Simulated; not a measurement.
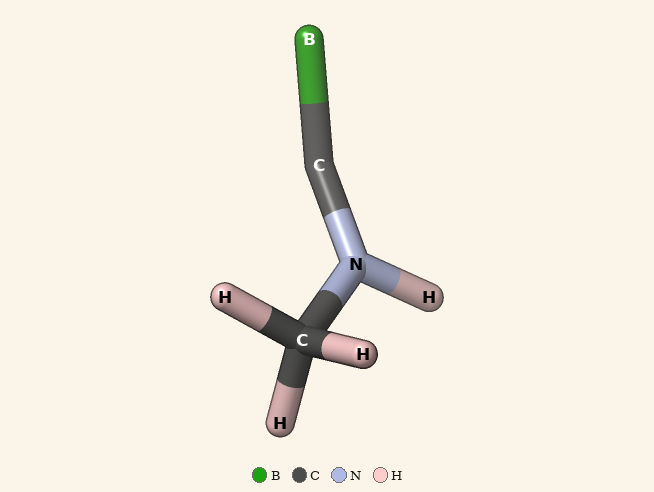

Computed geometry: PBE0-D4/def2-TZVP optimisation. No frequency run is at hand to confirm it as a minimum. Level of theory: RKS PBE0-D4/def2-TZVPP.

What does the calculation give?

The species is C2H4BN.
- HOMO energy (Kohn–Sham orbital): −5.60 eV
- LUMO energy (Kohn–Sham orbital): −2.95 eV
- HOMO–LUMO gap: 2.65 eV
- dispersion correction: −10.4 kJ/mol

Time and hardware: a run of the PBE0-D4/def2-TZVPP calculation behind this (8 atoms in its input) needed 3.1 s (wall time) on 2 threads of Arm Neoverse V1. The host was shared, so the time is rough. The program was a development build.
